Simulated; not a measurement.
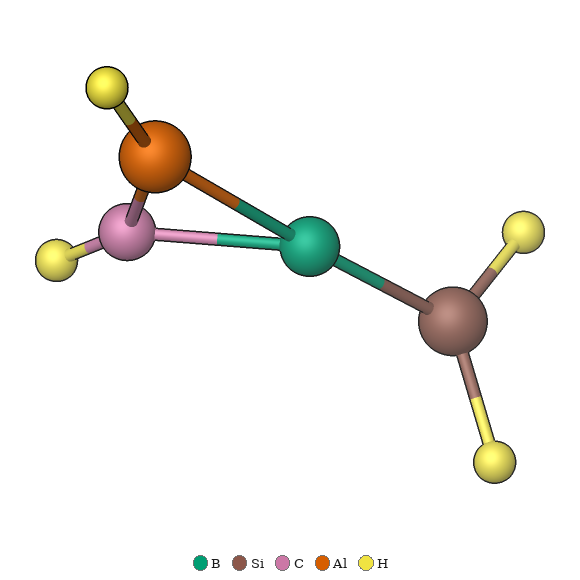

The picture shows the input geometry.

The calculation was set up as follows.

```yaml
crystal:
  periodic: [false, false, false]
  atoms:
    - {symbol: B, position_ang: [-0.211102, 0.101560, -0.267029]}
    - {symbol: Si, position_ang: [-0.439345, 2.065725, -0.309764]}
    - {symbol: C, position_ang: [0.716483, -0.944121, 0.827552]}
    - {symbol: Al, position_ang: [-0.033513, -2.180361, -0.334119]}
    - {symbol: H, position_ang: [-1.529733, 2.677988, 0.362983]}
    - {symbol: H, position_ang: [0.418602, 2.872251, -1.103390]}
    - {symbol: H, position_ang: [1.342925, -0.736565, 1.687756]}
    - {symbol: H, position_ang: [-0.301134, -3.631789, -0.883135]}
basis:
  gaussian: {orbitals: def2-SVP}
hamiltonian: {xc: pbe, dispersion: d4}
relax: {f_tol: 0.03, max_steps: 250}
```

It was started with:

```sh
dft run in.yaml --threads 2 --pin off --events-out ev --progress --plain --max-ram 4352MiB
```

What the program printed (its end):

```
933 factors; their error is unknown
mean field -16234.75459158 eV, -596.6162269286 hartree, gradient 2.4e-5 eV, S^2 0.000000; 1 other end points of the search recorded, 0 dependent functions left out
the calculation of the forces begins
reference -16234.75462999 eV, -596.6162283403 hartree; 21, 21 occupied and 63, 63 virtual orbitals, 933 factors
Total energy: -16234.93528139 eV, -596.6228671569 hartree
Atom 0 at     0.574191     0.510391     0.831206 Å, force     0.003698     0.002047     0.004337 eV/Å
Atom 1 at    -0.535356     1.359107    -0.531518 Å, force    -0.002530     0.002262    -0.003046 eV/Å
Atom 2 at     0.933798    -0.814789     1.133676 Å, force    -0.000118    -0.001645    -0.000335 eV/Å
Atom 3 at    -0.215363    -1.091073    -0.431360 Å, force     0.000408    -0.002943     0.000531 eV/Å
Atom 4 at    -1.821920     1.990854    -0.084197 Å, force     0.001048    -0.000888    -0.000704 eV/Å
Atom 5 at     0.157658     2.188455    -1.573845 Å, force    -0.000507    -0.001217     0.001638 eV/Å
Atom 6 at     1.498961    -1.476850     1.797522 Å, force    -0.001461     0.001672    -0.001851 eV/Å
Atom 7 at    -0.628787    -2.441407    -1.160630 Å, force    -0.000537     0.000711    -0.000569 eV/Å
Dipole moment:    -0.041208    -0.144880    -0.074072 e Å
```

Timing: the calculation behind this (8 atoms in its input) took 28 s of wall time on 2 threads of Arm Neoverse V1. The host was shared, and the program was a development build.
